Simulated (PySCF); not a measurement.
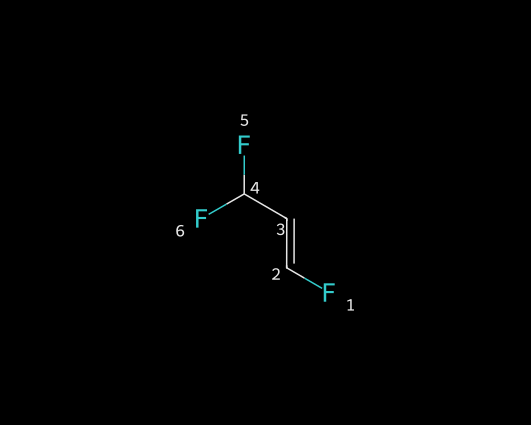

Skeletal drawing with numbered atoms; wedges and dashes mark any stereocentres. The configuration is that of a computed structure (PBE0-D3(BJ)/def2-SVP).

**What are the Cahn–Ingold–Prelog descriptors?**

C2=C3: E.

**Give a SMILES with the stereochemistry.**

F/C=C/C(F)F

Run time: the PBE0-D3(BJ)/def2-SVP geometry optimisation behind this (9 atoms in its input) took 25 s of wall time on one thread of Arm Neoverse V1, with a peak memory of 0.4 GiB. The host was shared, so the time is rough.
